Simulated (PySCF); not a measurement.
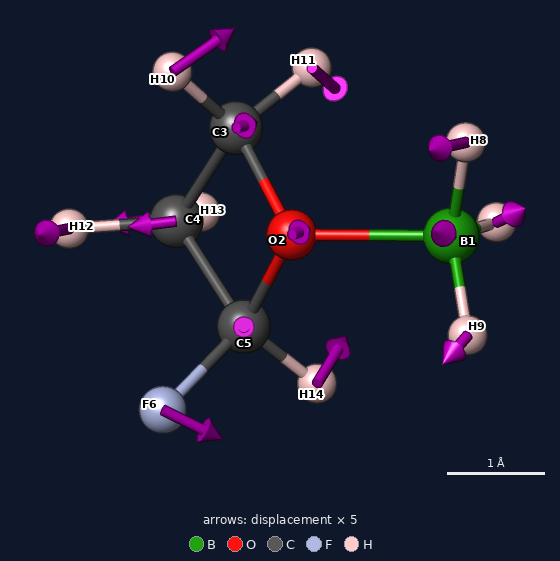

This is a relaxation of C$_{3}$H$_{8}$BFO. The starting structure is drawn; purple arrows show the displacements, magnified 5 times. The two geometries are superimposed by the best rigid fit.

The picture is a ball-and-stick view, seen at a tilt.

The start comes from GFN2-xTB. Its atoms were then displaced at random by about 0.01 Å.

Computed with PBE0-D3(BJ)/def2-SVP geometry optimisation, gas phase (PySCF). 

Q: Which element moves most?

A: Hydrogen: up to 0.20 Å, against 0.15 Å for fluorine.

Q: What happened in the run?

A: The energy falls by 15.2 kJ/mol in 8 geometry steps. An H atom moves most after the best rigid fit: 0.20 Å. By element the largest moves are H 0.20 Å, F 0.15 Å, C 0.10 Å, B 0.09 Å, O 0.07 Å. Near-neighbour distances that change, for instance: B–H 1.166 → 1.219 Å, B–O 1.672 → 1.628 Å, C–C 1.487 → 1.528 Å, B–H 1.192 → 1.229 Å. Bond angles that change, for instance: B–O–C 116.3° → 120.8°, O–C–H 114.3° → 109.8°, H–C–H 106.9° → 110.5°.

The PBE0-D3(BJ)/def2-SVP geometry optimisation behind this (14 atoms in its input) needed 73 s (wall time) on one thread of Arm Neoverse N1, with a peak memory of 0.5 GiB. The host was shared, so the time is rough.
